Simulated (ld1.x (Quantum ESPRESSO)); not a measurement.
# Hf, RRKJ: a sweep of the radius of the d waves, part 2 of 3

One potential is built and tested. Then the radius of the d waves is changed, to learn what it costs or gains.

ld1.x (Quantum ESPRESSO) 7.5; first potential LDA (PZ), fully relativistic. Step numbers count through all parts.

## Step 3: Testing the new file in other configurations

The input, Hf.test.in:

```
 &input
   title='Hf', zed=72., rel=2, dft='PZ', iswitch=2,
   config='[Xe] 4f14 5d2 6s2 6p0', rel_dist='average'
 /
 &test
   file_pseudo='Hf.UPF', nconf=8,
   configts(1)='5p6 5d2 6s2 6p0',
   configts(2)='5p6 5d2 6s1 6p0',
   configts(3)='5p6 5d2 6s0 6p0',
   configts(4)='5p6 5d1 6s0 6p0',
   configts(5)='5p6 5d0 6s0 6p0',
   configts(6)='5p6 5d2 6s1 6p1',
   configts(7)='5p6 5d1 6s2 6p0',
   configts(8)='5p6 5d3 6s1 6p0'
 /
```

Run with:

```bash
ld1.x < Hf.test.in > Hf.test.out
```

Hf.test.out, the pseudopotential blocks:

```text
     ---------------------- Testing the pseudopotential ----------------------

     Hf
     dirac relativistic calculation

     atomic number is 72.00   valence charge is 10.00
     dft =PZ   lsd =0 sic =0 latt =0  beta=0.20 tr2=1.0E-14
     mesh =1271 r(mesh) =  99.31870 xmin = -7.00 dx = 0.01250

     n l  j  nl             e AE (Ry)       e PS (Ry)    De AE-PS (Ry)
     2 1 0.5 5P   1( 2.00)       -3.03837       -3.03837       -0.00000
     2 1 1.5 5P   1( 4.00)       -2.46189       -2.46188       -0.00000
     3 2 1.5 5D   1( 0.80)       -0.23191       -0.23191       -0.00000
     3 2 2.5 5D   1( 1.20)       -0.19846       -0.19847        0.00000
     1 0 0.5 6S   1( 2.00)       -0.38729       -0.38729        0.00000
     3 1 0.5 6P   1( 0.00)       -0.13016       -0.09282       -0.03734  !
     3 1 1.5 6P   1( 0.00)       -0.10006       -0.07815       -0.02191  !

     eps = 4.9E-15  iter = 21

     Etot =  -30177.287522 Ry,  -15088.643761 Ha, -410582.913304 eV
     Etotps =   -89.517745 Ry,     -44.758872 Ha,   -1217.950963 eV

     Ekin =      24.046898 Ry,      12.023449 Ha,     327.174715 eV
     Encl =     -79.095150 Ry,     -39.547575 Ha,   -1076.144334 eV
     Ehrt =      47.888468 Ry,      23.944234 Ha,     651.555804 eV
     Ecxc =     -38.353098 Ry,     -19.176549 Ha,    -521.820482 eV
     (Ecc =     -25.870566 Ry,     -12.935283 Ha,    -351.986988 eV)
     Epseu=     -44.004863 Ry,     -22.002432 Ha,    -598.716667 eV

     ---------------------- End of pseudopotential test ----------------------

     ---------------------- Testing the pseudopotential ----------------------

     Hf
     dirac relativistic calculation

     atomic number is 72.00   valence charge is 10.00
     dft =PZ   lsd =0 sic =0 latt =0  beta=0.20 tr2=1.0E-14
     mesh =1271 r(mesh) =  99.31870 xmin = -7.00 dx = 0.01250

     n l  j  nl             e AE (Ry)       e PS (Ry)    De AE-PS (Ry)
     2 1 0.5 5P   1( 2.00)       -3.55467       -3.54997       -0.00469
     2 1 1.5 5P   1( 4.00)       -2.97794       -2.97426       -0.00368
     3 2 1.5 5D   1( 0.80)       -0.72000       -0.71930       -0.00070
     3 2 2.5 5D   1( 1.20)       -0.68211       -0.68156       -0.00056
     1 0 0.5 6S   1( 1.00)       -0.82745       -0.82810        0.00064
     3 1 0.5 6P   1( 0.00)       -0.51510       -0.44939       -0.06571  !
     3 1 1.5 6P   1( 0.00)       -0.46568       -0.42327       -0.04241  !

     eps = 3.7E-15  iter = 16

     Etot =  -30176.684850 Ry,  -15088.342425 Ha, -410574.713534 eV
     Etotps =   -88.914825 Ry,     -44.457413 Ha,   -1209.747829 eV
     dEtot_ae =       0.602672 Ry
     dEtot_ps =       0.602919 Ry,   Delta E=      -0.000247 Ry

     Ekin =      24.347334 Ry,      12.173667 Ha,     331.262361 eV
     Encl =     -73.779142 Ry,     -36.889571 Ha,   -1003.816371 eV
     Ehrt =      43.083461 Ry,      21.541731 Ha,     586.180350 eV
     Ecxc =     -38.022892 Ry,     -19.011446 Ha,    -517.327801 eV
     (Ecc =     -25.870566 Ry,     -12.935283 Ha,    -351.986988 eV)
     Epseu=     -44.543586 Ry,     -22.271793 Ha,    -606.046368 eV

     ---------------------- End of pseudopotential test ----------------------

     ---------------------- Testing the pseudopotential ----------------------

     Hf
     dirac relativistic calculation

     atomic number is 72.00   valence charge is 10.00
     dft =PZ   lsd =0 sic =0 latt =0  beta=0.20 tr2=1.0E-14
     mesh =1271 r(mesh) =  99.31870 xmin = -7.00 dx = 0.01250

     n l  j  nl             e AE (Ry)       e PS (Ry)    De AE-PS (Ry)
     2 1 0.5 5P   1( 2.00)       -4.15443       -4.14739       -0.00704  !
     2 1 1.5 5P   1( 4.00)       -3.57591       -3.57091       -0.00500  !
     3 2 1.5 5D   1( 0.80)       -1.27609       -1.27627        0.00018
     3 2 2.5 5D   1( 1.20)       -1.23329       -1.23369        0.00040
     1 0 0.5 6S   1( 0.00)       -1.30774       -1.31090        0.00316
     3 1 0.5 6P   1( 0.00)       -0.94091       -0.84267       -0.09824  !
     3 1 1.5 6P   1( 0.00)       -0.87187       -0.80564       -0.06623  !

     eps = 2.1E-16  iter = 12

     Etot =  -30175.619003 Ry,  -15087.809502 Ha, -410560.211954 eV
     Etotps =   -87.847385 Ry,     -43.923693 Ha,   -1195.224563 eV
     dEtot_ae =       1.668518 Ry
     dEtot_ps =       1.670360 Ry,   Delta E=      -0.001841 Ry

     Ekin =      24.606185 Ry,      12.303092 Ha,     334.784198 eV
     Encl =     -67.668530 Ry,     -33.834265 Ha,    -920.677247 eV
     Ehrt =      38.041615 Ry,      19.020808 Ha,     517.582543 eV
     Ecxc =     -37.655433 Ry,     -18.827716 Ha,    -512.328265 eV
     (Ecc =     -25.870566 Ry,     -12.935283 Ha,    -351.986988 eV)
     Epseu=     -45.171223 Ry,     -22.585611 Ha,    -614.585793 eV

     ---------------------- End of pseudopotential test ----------------------

     ---------------------- Testing the pseudopotential ----------------------

     Hf
     dirac relativistic calculation

     atomic number is 72.00   valence charge is 10.00
     dft =PZ   lsd =0 sic =0 latt =0  beta=0.20 tr2=1.0E-14
     mesh =1271 r(mesh) =  99.31870 xmin = -7.00 dx = 0.01250

     n l  j  nl             e AE (Ry)       e PS (Ry)    De AE-PS (Ry)
     2 1 0.5 5P   1( 2.00)       -5.03646       -5.05381        0.01735  !
     2 1 1.5 5P   1( 4.00)       -4.44579       -4.46202        0.01623  !
     3 2 1.5 5D   1( 0.40)       -2.04536       -2.05492        0.00957  !
     3 2 2.5 5D   1( 0.60)       -1.99354       -2.00267        0.00913  !
     1 0 0.5 6S   1( 0.00)       -1.91868       -1.92808        0.00939  !
     3 1 0.5 6P   1( 0.00)       -1.48227       -1.32981       -0.15247  !
     3 1 1.5 6P   1( 0.00)       -1.38745       -1.28012       -0.10732  !

     eps = 1.4E-15  iter = 10

     Etot =  -30173.995164 Ry,  -15086.997582 Ha, -410538.118495 eV
     Etotps =   -86.219072 Ry,     -43.109536 Ha,   -1173.070237 eV
     dEtot_ae =       3.292358 Ry
     dEtot_ps =       3.298673 Ry,   Delta E=      -0.006315 Ry

     Ekin =      22.607629 Ry,      11.303814 Ha,     307.592461 eV
     Encl =     -59.935181 Ry,     -29.967591 Ha,    -815.459684 eV
     Ehrt =      31.333381 Ry,      15.666691 Ha,     426.312367 eV
     Ecxc =     -36.845311 Ry,     -18.422655 Ha,    -501.305993 eV
     (Ecc =     -25.870566 Ry,     -12.935283 Ha,    -351.986988 eV)
     Epseu=     -43.379590 Ry,     -21.689795 Ha,    -590.209389 eV

     ---------------------- End of pseudopotential test ----------------------

     ---------------------- Testing the pseudopotential ----------------------

     Hf
     dirac relativistic calculation

     atomic number is 72.00   valence charge is 10.00
     dft =PZ   lsd =0 sic =0 latt =0  beta=0.20 tr2=1.0E-14
     mesh =1271 r(mesh) =  99.31870 xmin = -7.00 dx = 0.01250

     n l  j  nl             e AE (Ry)       e PS (Ry)    De AE-PS (Ry)
     2 1 0.5 5P   1( 2.00)       -6.01878       -6.06527        0.04649  !
     2 1 1.5 5P   1( 4.00)       -5.41158       -5.45316        0.04158  !
     3 2 1.5 5D   1( 0.00)       -2.90318       -2.92436        0.02118  !
     3 2 2.5 5D   1( 0.00)       -2.84191       -2.86194        0.02003  !
     1 0 0.5 6S   1( 0.00)       -2.57991       -2.60719        0.02728  !
     3 1 0.5 6P   1( 0.00)       -2.07388       -1.85729       -0.21658  !
     3 1 1.5 6P   1( 0.00)       -1.95134       -1.79542       -0.15592  !

     eps = 4.7E-16  iter =  7

     Etot =  -30171.561132 Ry,  -15085.780566 Ha, -410505.001801 eV
     Etotps =   -83.770209 Ry,     -41.885104 Ha,   -1139.751756 eV
     dEtot_ae =       5.726390 Ry
     dEtot_ps =       5.747536 Ry,   Delta E=      -0.021146 Ry

     Ekin =      19.947405 Ry,       9.973703 Ha,     271.398271 eV
     Encl =     -51.747153 Ry,     -25.873577 Ha,    -704.055889 eV
     Ehrt =      24.733684 Ry,      12.366842 Ha,     336.518916 eV
     Ecxc =     -35.900836 Ry,     -17.950418 Ha,    -488.455757 eV
     (Ecc =     -25.870566 Ry,     -12.935283 Ha,    -351.986988 eV)
     Epseu=     -40.803309 Ry,     -20.401654 Ha,    -555.157298 eV

     ---------------------- End of pseudopotential test ----------------------

     ---------------------- Testing the pseudopotential ----------------------

     Hf
     dirac relativistic calculation

     atomic number is 72.00   valence charge is 10.00
     dft =PZ   lsd =0 sic =0 latt =0  beta=0.20 tr2=1.0E-14
     mesh =1271 r(mesh) =  99.31870 xmin = -7.00 dx = 0.01250

     n l  j  nl             e AE (Ry)       e PS (Ry)    De AE-PS (Ry)
     2 1 0.5 5P   1( 2.00)       -3.14572       -3.17488        0.02916  !
     2 1 1.5 5P   1( 4.00)       -2.56870       -2.59854        0.02983  !
     3 2 1.5 5D   1( 0.80)       -0.32147       -0.34899        0.02751  !
     3 2 2.5 5D   1( 1.20)       -0.28582       -0.31283        0.02702  !
     1 0 0.5 6S   1( 1.00)       -0.45474       -0.47651        0.02177  !
     3 1 0.5 6P   1( 0.33)       -0.18308       -0.15485       -0.02823  !
     3 1 1.5 6P   1( 0.67)       -0.14918       -0.13776       -0.01142  !

     eps = 9.7E-15  iter = 12

     Etot =  -30177.002149 Ry,  -15088.501075 Ha, -410579.030615 eV
     Etotps =   -89.200048 Ry,     -44.600024 Ha,   -1213.628486 eV
     dEtot_ae =       0.285372 Ry
     dEtot_ps =       0.317696 Ry,   Delta E=      -0.032324 Ry

     Ekin =      24.477730 Ry,      12.238865 Ha,     333.036486 eV
     Encl =     -77.622394 Ry,     -38.811197 Ha,   -1056.106475 eV
     Ehrt =      46.632990 Ry,      23.316495 Ha,     634.474157 eV
     Ecxc =     -38.231284 Ry,     -19.115642 Ha,    -520.163124 eV
     (Ecc =     -25.870566 Ry,     -12.935283 Ha,    -351.986988 eV)
     Epseu=     -44.457090 Ry,     -22.228545 Ha,    -604.869530 eV

     ---------------------- End of pseudopotential test ----------------------

     ---------------------- Testing the pseudopotential ----------------------

     Hf
     dirac relativistic calculation

     atomic number is 72.00   valence charge is 10.00
     dft =PZ   lsd =0 sic =0 latt =0  beta=0.20 tr2=1.0E-14
     mesh =1271 r(mesh) =  99.31870 xmin = -7.00 dx = 0.01250

     n l  j  nl             e AE (Ry)       e PS (Ry)    De AE-PS (Ry)
     2 1 0.5 5P   1( 2.00)       -3.72043       -3.73468        0.01424  !
     2 1 1.5 5P   1( 4.00)       -3.13708       -3.14902        0.01194  !
     3 2 1.5 5D   1( 0.40)       -0.82974       -0.83358        0.00384
     3 2 2.5 5D   1( 0.60)       -0.78774       -0.79114        0.00339
     1 0 0.5 6S   1( 2.00)       -0.88823       -0.88779       -0.00044
     3 1 0.5 6P   1( 0.00)       -0.55733       -0.48012       -0.07722  !
     3 1 1.5 6P   1( 0.00)       -0.50254       -0.45185       -0.05070  !

     eps = 1.5E-15  iter = 16

     Etot =  -30176.792658 Ry,  -15088.396329 Ha, -410576.180339 eV
     Etotps =   -89.021302 Ry,     -44.510651 Ha,   -1211.196521 eV
     dEtot_ae =       0.494864 Ry
     dEtot_ps =       0.496442 Ry,   Delta E=      -0.001579 Ry

     Ekin =      22.542777 Ry,      11.271389 Ha,     306.710109 eV
     Encl =     -72.957929 Ry,     -36.478964 Ha,    -992.643192 eV
     Ehrt =      41.715384 Ry,      20.857692 Ha,     567.566713 eV
     Ecxc =     -37.732534 Ry,     -18.866267 Ha,    -513.377282 eV
     (Ecc =     -25.870566 Ry,     -12.935283 Ha,    -351.986988 eV)
     Epseu=     -42.589000 Ry,     -21.294500 Ha,    -579.452869 eV

     ---------------------- End of pseudopotential test ----------------------

     ---------------------- Testing the pseudopotential ----------------------

     Hf
     dirac relativistic calculation

     atomic number is 72.00   valence charge is 10.00
     dft =PZ   lsd =0 sic =0 latt =0  beta=0.20 tr2=1.0E-14
     mesh =1271 r(mesh) =  99.31870 xmin = -7.00 dx = 0.01250

     n l  j  nl             e AE (Ry)       e PS (Ry)    De AE-PS (Ry)
     2 1 0.5 5P   1( 2.00)       -2.94040       -2.92744       -0.01296  !
     2 1 1.5 5P   1( 4.00)       -2.36812       -2.35768       -0.01044  !
     3 2 1.5 5D   1( 1.20)       -0.17728       -0.17555       -0.00172
     3 2 2.5 5D   1( 1.80)       -0.14759       -0.14630       -0.00128
     1 0 0.5 6S   1( 1.00)       -0.36142       -0.36314        0.00172
     3 1 0.5 6P   1( 0.00)       -0.11964       -0.08898       -0.03066  !
     3 1 1.5 6P   1( 0.00)       -0.09328       -0.07587       -0.01741  !

     eps = 1.4E-15  iter = 13

     Etot =  -30177.097881 Ry,  -15088.548940 Ha, -410580.333106 eV
     Etotps =   -89.326399 Ry,     -44.663200 Ha,   -1215.347574 eV
     dEtot_ae =       0.189641 Ry
     dEtot_ps =       0.191346 Ry,   Delta E=      -0.001705 Ry

     Ekin =      25.324830 Ry,      12.662415 Ha,     344.561869 eV
     Encl =     -79.528949 Ry,     -39.764474 Ha,   -1082.046470 eV
     Ehrt =      48.721586 Ry,      24.360793 Ha,     662.890944 eV
     Ecxc =     -38.528527 Ry,     -19.264263 Ha,    -524.207308 eV
     (Ecc =     -25.870566 Ry,     -12.935283 Ha,    -351.986988 eV)
     Epseu=     -45.315340 Ry,     -22.657670 Ha,    -616.546609 eV

     ---------------------- End of pseudopotential test ----------------------
```

Energies count from the reference configuration 5p6 5d2 6s2 6p0; the error is all-electron less pseudo. The frozen-core shift comes from a second all-electron run, not shown, with the core orbitals held at their reference shape; it is that run's ΔE less the relaxed one.

| valence configuration | charge | ΔE all-electron (eV) | error AE − PS (meV) | frozen-core shift (meV) |
| --- | --- | --- | --- | --- |
| 5p6 5d2 6s1 6p0 | +1 | 8.200 | -3.4 | +0.5 |
| 5p6 5d2 6s0 6p0 | +2 | 22.701 | -25 | +6.1 |
| 5p6 5d1 6s0 6p0 | +3 | 44.795 | -86 | +82 |
| 5p6 5d0 6s0 6p0 | +4 | 77.912 | -288 | +343 |
| 5p6 5d2 6s1 6p1 | 0 | 3.883 | -440 | +0.2 |
| 5p6 5d1 6s2 6p0 | +1 | 6.733 | -21 | +14 |
| 5p6 5d3 6s1 6p0 | 0 | 2.580 | -23 | +4.1 |

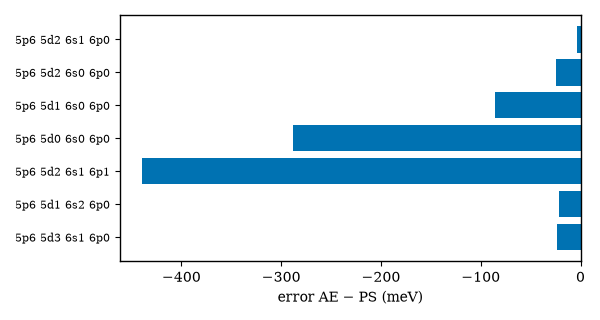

Error of the potential in each test configuration.

[end of part 2 of 3]

Timing: 8 timed runs behind this needed 1.9 to 2.7 s of wall time each (median 1.9 s), on one thread (processor not recorded).
